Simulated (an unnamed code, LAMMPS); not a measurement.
# Site preference of Al in place of B in glassy B2O3 (90 atoms), part 3 of 3

Aim: make Al in place of B at several sites of glassy B2O3 (90 atoms), relax each, and compare their energies.

unnamed code; Kohn-Sham DFT, PBE, PAW (set soft_2), plane waves.

The cell: 36 B and 54 O. The quench rate of 50 K/ps is many orders above laboratory rates. The network of bonds at the start is that of the classical potential that made the cell. Only the Γ point is sampled, in a cell whose shortest periodic width is 10 Å.

So far. Step 7 (Al on a site of B, site B29): The relaxation converged after 24 steps, 9.23 eV below its start, with a largest force component of 0.046 eV/Å.

**8. Al on a site of B, site B33**

The site has 3 bonded neighbours (O3) at 1.38 Å on average. 

input.yaml reads:

```yaml
crystal:
  lattice:
    - [10.25153, 0.0, 0.0]
    - [0.0, 10.25153, 0.0]
    - [0.0, 0.0, 10.25153]
  atoms:
    [... atom lines 1 to 29 left out ...]
    - { symbol: B, position: [0.00058, 0.76602, 0.03411] }
    - { symbol: B, position: [0.41501, 0.83032, 0.90599] }
    - { symbol: B, position: [0.77169, 0.5221, 0.07183] }
    - { symbol: Al, position: [0.70956, 0.81842, 0.72144], spin: 0.6 }
    - { symbol: B, position: [0.83388, 0.28171, 0.06683] }
    - { symbol: B, position: [0.00504, 0.16565, 0.1975] }
    - { symbol: B, position: [0.24588, 0.84266, 0.19308] }
    [... atom lines 37 to 90 left out ...]
magnetization:
  spin_polarized: true
kpoints:
  mp_grid: { grid: [1, 1, 1] }
hamiltonian:
  xc: pbe
scf:
  occupations: { method: fermi_dirac, width: 0.025 }
  lower_state_search: "off"
output:
  forces: true
  eigenvalues: true
relax:
  f_tol: 0.05
  max_steps: 90
```

Started as:

```sh
$ dft run input.yaml --threads 4 --pin off --max-ram 8192MiB --backend cpu --events-out ev --progress --plain --runs-dir out
```

Numbers of over 12 decimals in the logs are rounded to 6 here.

Log:

```text
[...]
Crystal: 90 atoms, lattice volume = 1077.373 Å³
Basis set: ecut = 420 eV, 21079 PW (Γ), exchange–correlation on 144×144×144 points (8 copies of the dense FFT grid, shifted against one another)
Bands: 308, of which v1, the nominal top of the filled ones, is band 216 counted from 1 (215 counted from 0)
Symmetry: 1 space group operations
[...]
k-points: 1
[...]
Starting moments: Σ|m| = 2.4 μB on 4 of 90 sites
[...]
SCF iter   1: F=—  HF=-36748.807921 eV  |F-HF|=—  |Δ(HF+E_count)|=         —  Δρ=6.53e-2 (↑5.91e-2 ↓6.53e-2)  dr2=1.42e2  dr2_m=9.78e-1  M=0.000 μB ∫|m|=0.227 μB  β_m=0.30  ethr=3.10e-3  ⟨swp⟩=6.0  Hψ=2678  notcnv=0  defer=74
[...]
SCF iter   3: F=—  HF=-36704.479806 eV  |F-HF|=—  |Δ(HF+E_count)|=    9.44e0  Δρ=1.66e-2 (↑1.66e-2 ↓1.58e-2)  dr2=5.81e0  dr2_m=2.59e-1  M=0.000 μB ∫|m|=0.266 μB  β_m=0.30  ethr=3.10e-3  ⟨swp⟩=3.5  Hψ=982  notcnv=0  defer=172
[...]
SCF iter   7: F=—  HF=-36703.363973 eV  |F-HF|=—  |Δ(HF+E_count)|=   1.25e-2  Δρ=1.47e-3 (↑1.47e-3 ↓1.41e-3)  dr2=2.32e-3  dr2_m=1.99e-2  M=0.000 μB ∫|m|=0.064 μB  β_m=0.30  ethr=1.83e-6  ⟨swp⟩=2.0  Hψ=885  notcnv=0  defer=172
[...]
SCF iter  11: F=-36703.374539 eV  HF=-36703.374540 eV  |F-HF|=1.29e-6  |Δ(HF+E_count)|=   1.07e-5  Δρ=7.01e-6 (↑7.01e-6 ↓5.94e-6)  dr2=1.82e-6  dr2_m=1.79e-7  M=0.000 μB ∫|m|=0.001 μB  ethr=4.36e-9  ⟨swp⟩=4.0  Hψ=2192  notcnv=0
[...]
SCF 1 converged in 11 iterations: F = -36703.374539 eV  dr2 = 1.82e-6
[...]
relax step   1: F+E_penalty+E_count = -36703.37453899 eV  Δ(F+E_penalty+E_count) = +0.000e0 eV  max|allowed force component| = 1.965e1 eV/Å  Δτ_max = 0.0000 Å  (11 SCF iters, dr2 threshold 6.25e-5 eV, accepted)
[... from here on, the SCF cycles and remarks between the steps are left out ...]
relax step   2: F+E_penalty+E_count = -36709.28037069 eV  Δ(F+E_penalty+E_count) = -5.906e0 eV  max|allowed force component| = 7.891e0 eV/Å  Δτ_max = 0.1628 Å  (6 SCF iters, dr2 threshold 1.00e-4 eV, accepted)
relax step   3: F+E_penalty+E_count = -36711.18005261 eV  Δ(F+E_penalty+E_count) = -1.900e0 eV  max|allowed force component| = 2.940e0 eV/Å  Δτ_max = 0.2000 Å  (6 SCF iters, dr2 threshold 1.00e-4 eV, accepted)
relax step   4: F+E_penalty+E_count = -36711.73119663 eV  Δ(F+E_penalty+E_count) = -5.511e-1 eV  max|allowed force component| = 1.459e0 eV/Å  Δτ_max = 0.2000 Å  (6 SCF iters, dr2 threshold 1.00e-4 eV, accepted)
relax step   5: F+E_penalty+E_count = -36711.94092866 eV  Δ(F+E_penalty+E_count) = -2.097e-1 eV  max|allowed force component| = 6.385e-1 eV/Å  Δτ_max = 0.2000 Å  (6 SCF iters, dr2 threshold 1.00e-4 eV, accepted)
relax step   6: F+E_penalty+E_count = -36712.04767528 eV  Δ(F+E_penalty+E_count) = -1.067e-1 eV  max|allowed force component| = 4.423e-1 eV/Å  Δτ_max = 0.1619 Å  (6 SCF iters, dr2 threshold 7.81e-5 eV, accepted)
relax step   7: F+E_penalty+E_count = -36712.09186328 eV  Δ(F+E_penalty+E_count) = -4.419e-2 eV  max|allowed force component| = 3.002e-1 eV/Å  Δτ_max = 0.0544 Å  (6 SCF iters, dr2 threshold 3.75e-5 eV, accepted)
relax step   8: F+E_penalty+E_count = -36712.05724063 eV  Δ(F+E_penalty+E_count) = +3.462e-2 eV  max|allowed force component| = 8.723e-1 eV/Å  Δτ_max = 0.2000 Å  (7 SCF iters, dr2 threshold 4.15e-5 eV, rejected (line search))
relax step   9: F+E_penalty+E_count = -36712.15893146 eV  Δ(F+E_penalty+E_count) = -6.707e-2 eV  max|allowed force component| = 1.303e-1 eV/Å  Δτ_max = 0.0977 Å  (9 SCF iters, accepted)
relax step  10: F+E_penalty+E_count = -36712.17877430 eV  Δ(F+E_penalty+E_count) = -1.984e-2 eV  max|allowed force component| = 1.603e-1 eV/Å  Δτ_max = 0.1000 Å  (7 SCF iters, dr2 threshold 3.20e-6 eV, accepted)
relax step  11: F+E_penalty+E_count = -36712.20849181 eV  Δ(F+E_penalty+E_count) = -2.972e-2 eV  max|allowed force component| = 2.551e-1 eV/Å  Δτ_max = 0.1500 Å  (8 SCF iters, dr2 threshold 4.84e-6 eV, accepted)
relax step  12: F+E_penalty+E_count = -36712.20581497 eV  Δ(F+E_penalty+E_count) = +2.677e-3 eV  max|allowed force component| = 5.249e-1 eV/Å  Δτ_max = 0.1643 Å  (6 SCF iters, dr2 threshold 6.51e-5 eV, rejected (line search))
relax step  13: F+E_penalty+E_count = -36712.23708888 eV  Δ(F+E_penalty+E_count) = -2.860e-2 eV  max|allowed force component| = 1.896e-1 eV/Å  Δτ_max = 0.0822 Å  (9 SCF iters, accepted)
relax step  14: F+E_penalty+E_count = -36712.27042355 eV  Δ(F+E_penalty+E_count) = -3.333e-2 eV  max|allowed force component| = 2.073e-1 eV/Å  Δτ_max = 0.0973 Å  (6 SCF iters, dr2 threshold 1.99e-5 eV, accepted)
relax step  15: F+E_penalty+E_count = -36712.30110033 eV  Δ(F+E_penalty+E_count) = -3.068e-2 eV  max|allowed force component| = 3.856e-1 eV/Å  Δτ_max = 0.1462 Å  (6 SCF iters, dr2 threshold 2.37e-5 eV, accepted)
relax step  16: F+E_penalty+E_count = -36712.36012143 eV  Δ(F+E_penalty+E_count) = -5.902e-2 eV  max|allowed force component| = 3.750e-1 eV/Å  Δτ_max = 0.2000 Å  (6 SCF iters, dr2 threshold 1.00e-4 eV, accepted)
relax step  17: F+E_penalty+E_count = -36712.43242985 eV  Δ(F+E_penalty+E_count) = -7.231e-2 eV  max|allowed force component| = 2.595e-1 eV/Å  Δτ_max = 0.2000 Å  (6 SCF iters, dr2 threshold 1.00e-4 eV, accepted)
relax step  18: F+E_penalty+E_count = -36712.49979187 eV  Δ(F+E_penalty+E_count) = -6.736e-2 eV  max|allowed force component| = 2.659e-1 eV/Å  Δτ_max = 0.2000 Å  (7 SCF iters, dr2 threshold 3.23e-5 eV, accepted)
relax step  19: F+E_penalty+E_count = -36712.55112014 eV  Δ(F+E_penalty+E_count) = -5.133e-2 eV  max|allowed force component| = 1.613e-1 eV/Å  Δτ_max = 0.2000 Å  (7 SCF iters, dr2 threshold 3.39e-5 eV, accepted)
relax step  20: F+E_penalty+E_count = -36712.54209424 eV  Δ(F+E_penalty+E_count) = +9.026e-3 eV  max|allowed force component| = 2.831e-1 eV/Å  Δτ_max = 0.0994 Å  (7 SCF iters, dr2 threshold 9.57e-6 eV, rejected (line search))
relax step  21: F+E_penalty+E_count = -36712.56064635 eV  Δ(F+E_penalty+E_count) = -9.526e-3 eV  max|allowed force component| = 6.972e-2 eV/Å  Δτ_max = 0.0484 Å  (9 SCF iters, accepted)
relax step  22: F+E_penalty+E_count = -36712.55629195 eV  Δ(F+E_penalty+E_count) = +4.354e-3 eV  max|allowed force component| = 2.694e-1 eV/Å  Δτ_max = 0.0374 Å  (8 SCF iters, rejected (line search))
relax step  23: F+E_penalty+E_count = -36712.56197434 eV  Δ(F+E_penalty+E_count) = -1.328e-3 eV  max|allowed force component| = 9.881e-2 eV/Å  Δτ_max = 0.0178 Å  (8 SCF iters, accepted)
relax step  24: F+E_penalty+E_count = -36712.56850916 eV  Δ(F+E_penalty+E_count) = -6.535e-3 eV  max|allowed force component| = 3.903e-2 eV/Å  Δτ_max = 0.0500 Å  (8 SCF iters, accepted)
SCF converged after 8 iterations
Magnetization: 0.0000 μB (216.0000 up, 216.0000 down)
Absolute magnetization: 0.0000 μB (∫|ρ↑−ρ↓|, with the PAW one-centre terms)
[...]
Per-site moments (μB) at R_I (Å): [(1.8452749013756688e-10, 0.564031), (-6.172215660450763e-10, 0.567676), (-3.593324763960909e-9, 0.556036), (9.394919350789447e-10, 0.558804), (5.708148155401263e-10, 0.564931), [...]
Free energy (F): -36712.568509 eV
[...]
Internal energy: -36712.568509 eV  (E = F + TS)
E sigma→0 (E₀):  -36712.568509 eV
Fermi energy:    3.536268 eV
[...]
Σ components = -36712.568509   (vs F -36712.568509, Δ=0.00e0)
--- Forces (eV/Å), atoms counted from 1 ---
  atom   1  B     -0.00393582     0.00223548    -0.00508851
  atom   2  B      0.01098510    -0.00019605    -0.00803863
  atom   3  B     -0.00932738    -0.01761056    -0.01310280
  atom   4  B     -0.00684146    -0.00057886     0.00440141
[...]
atom  90  O     -0.00044678    -0.00203150     0.00514143
  max |Σ_I F_I| component: 5.99e-5 eV/Å
--- Band table (eV) ---
[...]
--- Relaxed structure (24 steps of the walk, 20 accepted, 0 SCFs on fresh bases) ---
  F+E_penalty+E_count = -36712.56850916 eV   max|allowed force component| = 3.903e-2 eV/Å
  atoms:
    - { symbol: B, position: [0.217416, 0.810078, 0.607875] }
    - { symbol: B, position: [0.286716, 0.245554, 0.417482] }
    - { symbol: B, position: [0.780242, 0.896465, 0.043174] }
    - { symbol: B, position: [0.105491, 0.393092, 0.794569] }
[...]
- { symbol: O, position: [0.838883, 0.523703, 0.192443] }
```

It took 3.4 min on 4 threads of Intel Xeon 6975P-C (Granite Rapids), shared host; peak memory 2.1 GiB; 13 min of CPU time.

The relaxation converged after 24 steps, 9.19 eV below its start, with a largest force component of 0.039 eV/Å.

**9. Al on a site of B, site B25**

The site has 3 bonded neighbours (O3) at 1.37 Å on average. 

Input and log are left out; they have the form of those shown for this kind of step.

Run time: 5.7 min. Hardware: 4 threads of Intel Xeon 6975P-C (Granite Rapids), shared host; peak memory 2.1 GiB.

The relaxation converged after 29 steps, 9.26 eV below its start, with a largest force component of 0.035 eV/Å.

The surroundings of the Al atom, after relaxation, nearest first, numbered as they follow in the input and with coordinates relative to it.

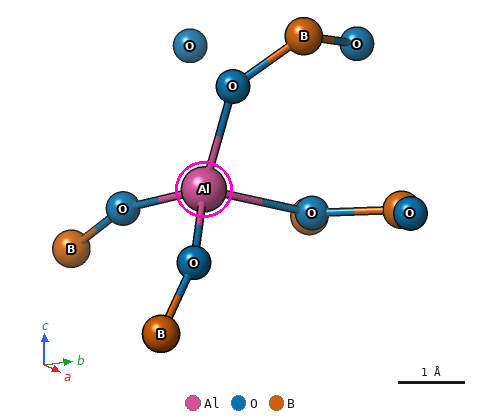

The atoms of the table, within 3.3 Å (arrows a, b, c point along x, y, z); some may hide others; the central atom is ringed.

| atom | x | y | z | distance (Å) | bonds |
| --- | --- | --- | --- | --- | --- |
| Al25 | 0.00 | 0.00 | 0.00 | 0.00 | 4 |
| O87 | 1.29 | -0.82 | -0.77 | 1.71 | 2 |
| O40 | -1.51 | -0.59 | -0.60 | 1.72 | 2 |
| O57 | 0.34 | 0.28 | 1.67 | 1.72 | 2 |
| O50 | -0.02 | 1.88 | -0.56 | 1.96 | 3 |
| B13 | 0.49 | 1.40 | 2.39 | 2.81 | 3 |
| B20 | -1.28 | 2.49 | -0.96 | 2.96 | 3 |
| B15 | 1.82 | -1.63 | -1.68 | 2.97 | 3 |
| B4 | -2.49 | -0.95 | -1.43 | 3.03 | 3 |
| B31 | 1.04 | 2.86 | -0.35 | 3.06 | 3 |
| O76 | -2.57 | 1.05 | 1.55 | 3.18 | 2 |
| O47 | 2.27 | 2.37 | -0.07 | 3.28 | 2 |
| O69 | -0.10 | 2.62 | 2.01 | 3.31 | 2 |

The column of bonds counts only the pairs O-B within 1.82 Å, O-Al within 2.19 Å; other neighbours, such as metal atoms beside each other in a compound, aren't counted, and periodic images can show an atom twice.

The largest move is 1.50 Å, by O56.

**10. Al on a site of B, site B11**

The site has 3 bonded neighbours (O3) at 1.37 Å on average. 

Input and log are left out; they have the form of those shown for this kind of step.

Elapsed: 8.9 min, on 4 threads of Intel Xeon 6975P-C (Granite Rapids), shared host; peak memory 2.2 GiB; 33 min of CPU time.

The relaxation converged after 44 steps, 8.82 eV below its start, with a largest force component of 0.041 eV/Å.

**11. The sites compared**

All these cells hold the same atoms, so their energies can be compared with no chemical potential.

| site | neighbours | mean distance (Å) | atoms within 6 Å | energy over the best site (eV) | before relaxation (eV) | gain on relaxing (eV) |
| --- | --- | --- | --- | --- | --- | --- |
| B33 | O3 | 1.38 | 76 | 0.00 | 0.66 | 9.19 |
| B29 | O3 | 1.38 | 79 | 0.04 | 0.74 | 9.23 |
| B19 | O3 | 1.38 | 75 | 0.26 | 0.00 | 8.27 |
| B25 | O3 | 1.37 | 75 | 0.37 | 1.10 | 9.26 |
| B11 | O3 | 1.37 | 78 | 0.90 | 1.19 | 8.82 |
| B24 | O3 | 1.37 | 72 | 1.39 | 1.46 | 8.61 |

Neighbours are those of the relaxed host within 1.77 Å (O-B); other pairs aren't counted.

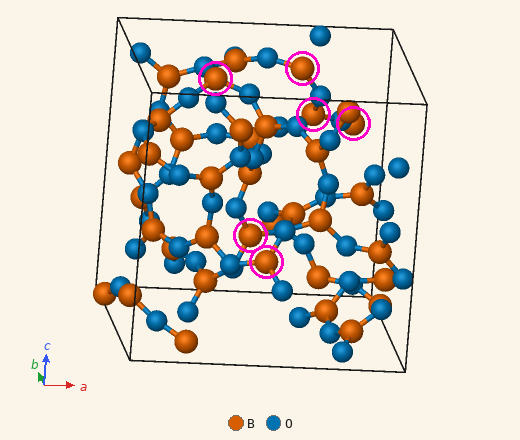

The relaxed cell with the tried sites ringed. Bonds to atoms that aren't drawn are left out. Some periodic images of atoms are drawn too.

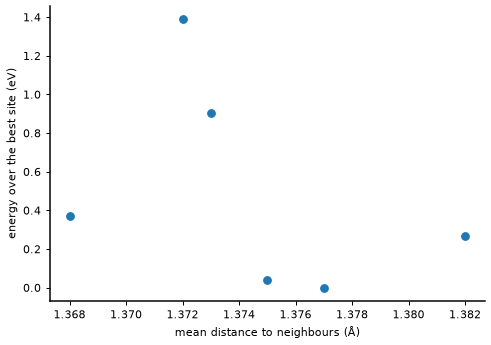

Site energy against the site's surroundings.

**12. Outcome**

The cheapest site is B33 (3 neighbours, O3); the dearest, B24 (3 neighbours, O3), costs 1.4 eV more. Over 6 sites the energy shows no clear trend with the mean distance to neighbours. Relaxation changes the order: the best site before relaxing was B19.

**Limits.** Defects are neutral and interact with their images. The reference ran with fixed occupations, but 6 of the 6 defect cells with fermi-dirac smearing of 0.025 eV, spin polarised. In a disordered cell the relaxation can also rearrange atoms far from the site. In the spin-polarised runs the search for a state of lower energy was switched off. Only 6 of the 36 B sites were tried; unless symmetry makes the others alike to these, a cheaper one may exist.

The DFT runs together took 30 min of wall time.

[Logs are printed without paths, hosts, clocks, repeated set-up lines and the standing remarks that a program may print on its own settings, such as how far it seeks lower states.]

[Hosts, paths, dates, database ids (printed as entryN), source tags and the programs' standing remarks are cut or masked in the printed files.]
